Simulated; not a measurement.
# Te2Pt (1T monolayer): band gap by G0W0 on HSE06

Aim: the quasiparticle gap of Te2Pt (1T monolayer), starting from HSE06.

Method: HSE06, then G0W0 on it, plane waves, PAW, in the unnamed code.

### 1. Starting point

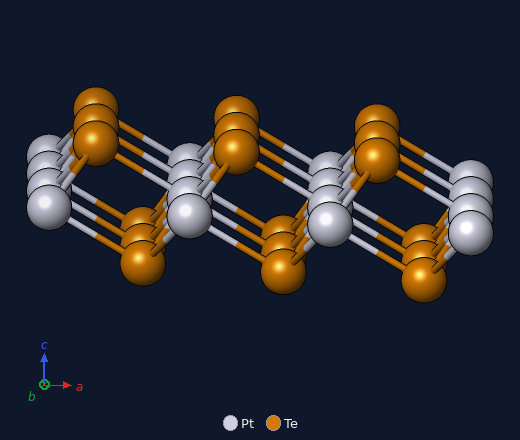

Start, viewed nearly edge on; platinum light grey, tellurium orange. 3×3×1 cells are drawn. Some periodic images of atoms are drawn too.

The cell holds 3 atoms: 1 Pt and 2 Te. Its edges and angles: a = 4.027 Å, b = 4.027 Å, c = 28.700 Å, α = 90.0°, β = 90.0°, γ = 120.0°. Vacuum lies along c.

The structure was relaxed with PBE. The runs that relaxed it are not among those shown. Spin-orbit coupling is left out unless a step names it. The Coulomb interaction is cut off across the vacuum.

### 2. HSE06 levels on the mesh and at the corners of the zone

HSE06 mixes in a quarter of exact exchange at short range. Exchange couples all pairs of k points, which makes a full band path dear, so levels are read on the mesh and at chosen points.

This step: DFT, HSE06, plane waves, PAW; PAW set soft_1.

Contents of input.yaml:

```yaml
crystal:
  lattice:
    - [4.0267128038, 0.0, 0.0]
    - [-2.0133564019, 3.4872355818, 0.0]
    - [0.0, 0.0, 28.7]
  atoms:
    - { symbol: Pt, position: [0.0, 0.0, 0.5] }
    - { symbol: Te, position: [0.3333333333, 0.6666666667, 0.5483232634] }
    - { symbol: Te, position: [0.6666666667, 0.3333333333, 0.4516767366] }
  periodic: [true, true, false]
kpoints:
  mp_grid: { grid: [3, 3, 1] }
  band_path:
    path:
      - [0.0, 0.0, 0.0]
      - [0.5, 0.0, 0.0]
      - [0.3333333333, 0.3333333333, 0.0]
      - [0.2, 0.0, 0.0]
    npoints: 1
hamiltonian:
  xc: hse06
  pseudopotentials: { kind: paw, paw: { folder: soft_1 } }
scf:
  occupations: { method: fixed }
  n_extra_bands: 5
  convergence: { dr2_threshold: 1.0e-10 }
output:
  eigenvalues: true
```

Launch:

```
> dft run input.yaml --threads 4 --pin off --max-ram 17510MiB --backend cpu --events-out ev --progress --plain --runs-dir out
```

Numbers of over 12 decimals in the logs are rounded to 6 here.

The log of the run:

```text
scf.n_extra_bands = 5 over 25 filled bands (N_el = 50.0): the run solves 30 bands
Engine: dft, aarch64-unknown-linux-gnu
Pseudopotentials: kind: paw
Pseudopotential: Pt, paw, valence charge 18, recommended cutoff 420 eV (normal), soft_1/Pt.paw
Pseudopotential: Te, paw, valence charge 16, recommended cutoff 420 eV (normal), soft_1/Te.paw
Functional definition: HSE06
  parameter a = 0.25
  parameter omega = 0.11/bohr
  exchange = pbe_x - a*pbe_x_sr(omega) + a*exact_x_sr(omega)
  correlation = pbe_c
davidson cushion auto → on  (no smearing: the cushion is to keep the highest requested band from converging to the state above it; pin scf.eigensolver.cushion to override)
Crystal: 3 atoms, lattice volume = 403.008 Å³
Basis set: ecut = 420 eV, 7907 PW (Γ)
Bands: 30, of which v1, the nominal top of the filled ones, is band 25 counted from 1 (24 counted from 0)
Symmetry: 12 space group operations
Space group: P-3m1 (ITA 164), of the structure as read, at distance tolerance 7.4e-5 Å
k-points: 3 of 9
Non-local potential: Pt, projectors of the file, l = 0: 3, l = 1: 2, l = 2: 2, l = 3: 1
Non-local potential: Te, projectors of the file, l = 0: 2, l = 1: 2, l = 2: 2, l = 3: 1
PAW form: soft (Blöchl's): semilocal exchange-correlation on the pseudo side does not see the compensation charge
PAW frozen core: Pt, regenerated for the run's functional, and the local potential with it (the file was generated under x = pbe(κ = 0.804, μ = 0.219515), c = pbe(β = 0.066725))
PAW frozen core: Te, regenerated for the run's functional, and the local potential with it (the file was generated under x = pbe(κ = 0.804, μ = 0.219515), c = pbe(β = 0.066725))
PAW one-centre angular grid: Pt, 590 points (default); XC on 64 Gauss nodes
PAW one-centre angular grid: Te, 590 points (default); XC on 64 Gauss nodes
Initial density: superposition of atomic densities (neutral atoms: chi_scale 0, normalization atom)
Initial wavefunctions: pseudopotential atomic-orbital guess
Functional: x = pbe(κ = 0.804, μ = 0.219515), c = pbe(β = 0.066725), warm-up for x = pbe(κ = 0.804, μ = 0.219515) + 0.25 (exact − pbe) at short range (hse, ω = 0.207870 Å⁻¹), c = pbe(β = 0.066725); HSE06 as pw.x's `hse` composes it (authors' and Libxc's form: `xc: wpbeh`)
iter 1 solved again at ethr=4.76e-3 eV; its pass at ethr=1.00e-1 eV (dr2=2.38e0 eV) is discarded
SCF iter   1: F=—  HF=-26486.492850 eV  |F-HF|=—  |Δ(HF+E_count)|=         —  Δρ=2.52e-2  dr2=2.47e0  ethr=4.76e-3  ⟨swp⟩=6.3  Hψ=513  notcnv=0
preconditioner: auto → none  [insulator: Δε(μ)=1.456 eV  Ē_g=8.219 eV  n_scr=58 (ndim 8)  ℏωp=8.7 eV  f_vac=0.760]
SCF iter   2: F=—  HF=-26486.819528 eV  |F-HF|=—  |Δ(HF+E_count)|=   3.27e-1  Δρ=2.14e-2  dr2=4.35e0  ethr=4.76e-3  ⟨swp⟩=4.0  Hψ=255  notcnv=0
iter 3 solved again at ethr=1.89e-4 eV; its pass at ethr=4.76e-3 eV (dr2=9.47e-2 eV) is discarded
SCF iter   3: F=—  HF=-26486.027082 eV  |F-HF|=—  |Δ(HF+E_count)|=   7.92e-1  Δρ=7.00e-3  dr2=9.50e-2  ethr=1.89e-4  ⟨swp⟩=3.7  Hψ=443  notcnv=0  defer=4
SCF iter   4: F=—  HF=-26486.014812 eV  |F-HF|=—  |Δ(HF+E_count)|=   1.23e-2  Δρ=2.35e-3  dr2=9.46e-3  ethr=1.89e-4  ⟨swp⟩=2.7  Hψ=200  notcnv=0  defer=1
SCF iter   5: F=—  HF=-26486.014882 eV  |F-HF|=—  |Δ(HF+E_count)|=   6.97e-5  Δρ=5.77e-4  dr2=6.92e-4  ethr=1.89e-5  ⟨swp⟩=4.7  Hψ=256  notcnv=0
SCF iter   6: F=-26486.014768 eV  HF=-26486.014800 eV  |F-HF|=3.23e-5  |Δ(HF+E_count)|=   8.12e-5  Δρ=1.45e-4  dr2=5.36e-5  ethr=1.38e-6  ⟨swp⟩=4.0  Hψ=272  notcnv=0
SCF 1 stopped early in 6 iterations: F = -26486.014768 eV  dr2 = 5.36e-5
  greatest PAW one-centre occupation: 1.000 electrons in one spin orbital (limit 2), on the Pt atom at site 0 (counted from 0), in its partial waves of l = 0
Initial density: handed on by an earlier stage of this run
Initial wavefunctions: those handed on with the density
Functional: x = pbe(κ = 0.804, μ = 0.219515) + 0.25 (exact − pbe) at short range (hse, ω = 0.207870 Å⁻¹), c = pbe(β = 0.066725); HSE06 as pw.x's `hse` composes it (authors' and Libxc's form: `xc: wpbeh`)
Exchange kernel: α = 0.2500, screened, ω = 0.2079 Å⁻¹, Wigner–Seitz truncation, v(0) = 990.2841 eV·Å³, q-mesh 3×3×1, nearest image of the exchange supercell L = 12.08 Å, pair-density grid 24×24×128, without the augmentation charges, whose exchange is taken in its separable form by FFT convolution over the k-point mesh (sized by the pseudopotential files, 24×24×192 at the most), smooth part of the exact exchange by density-matrix convolution
Frozen-core exchange: fock
SCF iter   1: F=—  HF=-26497.120736 eV  |F-HF|=—  |Δ(HF+E_count)|=         —  Δρ=2.67e-3  dr2=4.01e-2  ethr=1.07e-6  ⟨swp⟩=12.0  Hψ=481  notcnv=0
preconditioner: auto → none  [insulator: Δε(μ)=1.492 eV  Ē_g=9.416 eV  n_scr=58 (ndim 8)  ℏωp=8.7 eV  f_vac=0.766]
SCF iter   2: F=—  HF=-26497.112151 eV  |F-HF|=—  |Δ(HF+E_count)|=   8.59e-3  Δρ=8.70e-4  dr2=1.97e-3  ethr=1.07e-6  ⟨swp⟩=4.3  Hψ=337  notcnv=0
[...]
SCF iter   6: F=-26497.122420 eV  HF=-26497.122420 eV  |F-HF|=2.00e-7  |Δ(HF+E_count)|=   1.10e-5  Δρ=6.28e-6  dr2=4.90e-6  ethr=7.27e-8  ⟨swp⟩=3.0  Hψ=228  notcnv=0
SCF 2 stopped early in 6 iterations: F = -26497.122420 eV  dr2 = 4.90e-6
hybrid outer 1: dexx = +1.229e-2 eV, tail = 7.11e-5 eV
Exchange kernel: α = 0.2500, screened, ω = 0.2079 Å⁻¹, Wigner–Seitz truncation, v(0) = 990.2841 eV·Å³, q-mesh 3×3×1, nearest image of the exchange supercell L = 12.08 Å, pair-density grid 24×24×128, without the augmentation charges, whose exchange is taken in its separable form by FFT convolution over the k-point mesh (sized by the pseudopotential files, 24×24×192 at the most), smooth part of the exact exchange by density-matrix convolution
Frozen-core exchange: fock
SCF iter   1: F=—  HF=-26497.122402 eV  |F-HF|=—  |Δ(HF+E_count)|=         —  Δρ=3.71e-5  dr2=3.34e-6  ethr=7.11e-7  ⟨swp⟩=3.7  Hψ=216  notcnv=0
preconditioner: auto → none  [insulator: Δε(μ)=1.560 eV  Ē_g=9.403 eV  n_scr=58 (ndim 8)  ℏωp=8.7 eV  f_vac=0.766]
SCF iter   2: F=—  HF=-26497.122402 eV  |F-HF|=—  |Δ(HF+E_count)|=   4.51e-7  Δρ=1.17e-5  dr2=4.93e-7  ethr=4.79e-9  ⟨swp⟩=4.7  Hψ=294  notcnv=0
SCF iter   3: F=—  HF=-26497.122404 eV  |F-HF|=—  |Δ(HF+E_count)|=   1.59e-6  Δρ=6.40e-6  dr2=4.15e-7  ethr=5.24e-10  ⟨swp⟩=5.7  Hψ=309  notcnv=0
iter 4 solved again at ethr=3.57e-11 eV; its pass at ethr=5.24e-10 eV (dr2=1.79e-8 eV) is discarded
SCF iter   4: F=—  HF=-26497.122404 eV  |F-HF|=—  |Δ(HF+E_count)|=   8.25e-8  Δρ=1.78e-6  dr2=3.05e-8  ethr=3.57e-11  ⟨swp⟩=3.3  Hψ=447  notcnv=0
SCF iter   5: F=—  HF=-26497.122404 eV  |F-HF|=—  |Δ(HF+E_count)|=   5.95e-8  Δρ=1.52e-6  dr2=1.41e-8  ethr=3.57e-11  ⟨swp⟩=5.3  Hψ=268  notcnv=0  defer=1
SCF iter   6: F=—  HF=-26497.122404 eV  |F-HF|=—  |Δ(HF+E_count)|=   2.68e-9  Δρ=1.67e-7  dr2=1.23e-9  ethr=2.43e-11  ⟨swp⟩=3.0  Hψ=210  notcnv=0
SCF iter   7: F=—  HF=-26497.122404 eV  |F-HF|=—  |Δ(HF+E_count)|=   4.23e-9  Δρ=5.05e-7  dr2=1.80e-9  ethr=2.31e-12 (applied; sched 1.00e-12)  ⟨swp⟩=6.0  Hψ=281  notcnv=0
SCF iter   8: F=-26497.122404 eV  HF=-26497.122404 eV  |F-HF|=9.09e-11  |Δ(HF+E_count)|=  3.20e-10  Δρ=5.18e-8  dr2=3.82e-11  ethr=1.92e-12 (applied; sched 1.00e-12)  ⟨swp⟩=3.3  Hψ=237  notcnv=0
SCF 3 converged in 8 iterations: F = -26497.122404 eV  dr2 = 3.82e-11
hybrid outer 2: dexx = +2.435e-6 eV, tail = 5.49e-8 eV, Δε = 2.25e-3 eV (about 8.04e-5 eV left of the loop's levels)
NSCF: frozen V_eff on 4 k-points
hybrid SCF converged: 2 outer / 14 inner (+6 warm-up), last move |dexx| = 2.43e-6 eV, tail = 5.49e-8 eV
Stability not checked: this state was not tested for a lower state beside it, because the functional holds exact exchange (a hybrid, or Hartree-Fock), whose exchange loop this test does not read (fock_operator; see scf.lower_state_search)
Free energy (F): -26497.122404 eV
Frozen-core exchange: fock
Harris-Foulkes:  -26497.122404 eV  (|F-HF|=9.09e-11)
Internal energy: -26497.122404 eV  (E = F + TS)
E sigma→0 (E₀):  -26497.122404 eV
Fermi energy:    -4.993326 eV
--- Per-component energies (eV) ---
  E_band       = -1696.300965
  E_kinetic    = 938.994696
  E_local      = -98253.027282  (includes V_loc(G=0)·N_el)
  E_nonlocal   = 331.929665
  E_hartree    = 48490.564173
  E_xc         = -382.117638
  E_vxc        = -378.222490  (∫ρ·V_xc dr)
  E_exx        = -154.134820  (= α·E_x^exact, valence–valence)
  E_paw        = -18777.260833  (= ΣΔE_a)
  E_vpaw       = -1008.834668  (= ΣTr[D̂ρ^β])
  E_aug_tail   = 0.001250  (compensation charges beyond the density's cutoff)
  E_ewald      = 41310.317922
  E_core_change = -2.389537  (= ΣΔE_core)
  E_smearing   = -0.000000  (= −TS)
  E_closure    = -0.000000  (closes the sum)
  Σ components = -26497.122404   (vs F -26497.122404, Δ=-3.64e-12)
--- Band table (eV) ---
  k-point 0: bands = [... 21 lower, -7.3194, -5.5790, -4.9933, -4.9933, -2.1655, -2.1655, -0.6830, -0.4109, ... 1 higher]
  k-point 1: bands = [... 21 lower, -8.3486, -7.2982, -6.4795, -6.0178, -3.3321, -2.4662, -0.8822, 0.7362, ... 1 higher]
  k-point 2: bands = [... 21 lower, -8.8837, -7.6450, -7.0835, -7.0835, -3.4336, -3.4336, 0.2148, 2.2275, ... 1 higher]
  the weakly bound empty levels are not read free of the cell's end (exact_exchange)
```

Elapsed: 56 s, on 4 threads of Arm Neoverse V1, shared host; peak memory 2.6 GiB.

Reading the cycles: dr2 is the Hartree energy of the density residual (eV), the measure of convergence; HF is the Harris–Foulkes estimate of the energy, which meets the free energy F at convergence.

This step gave:

| Item | Value |
| --- | --- |
| gap | 1.204 eV |
| valence top at | Γ |
| conduction bottom at | k = (0.200, 0.000, 0.000) |
| least direct gap | 1.416 eV |
| cell height | 28.7 Å |
| thickness between outer atoms | 2.774 Å |
| ionisation potential (top face) | 4.993 eV |
| electron affinity (top face) | 3.789 eV |
| exact-exchange fraction | 0.25 |

The gap is indirect, with the least direct gap 0.21 eV higher.

(Continued in part 2 of 2.)

[Paths, hosts, dates, memory and timing lines, banners, echoed tables and standing remarks are left out of the program output.]

[Logs are printed without paths, hosts, clocks, repeated set-up lines and the standing remarks that a program may print on its own settings, such as how far it seeks lower states.]

[Runs of the session that timed out or met a known fault of the program may be left out.]

[Cells called generated may have been cut or substituted from an entry of the Crystallography Open Database or the Materials Project.]

[Hosts, paths, dates, database ids (printed as entryN), source tags and the programs' standing remarks are cut or masked in the printed files.]
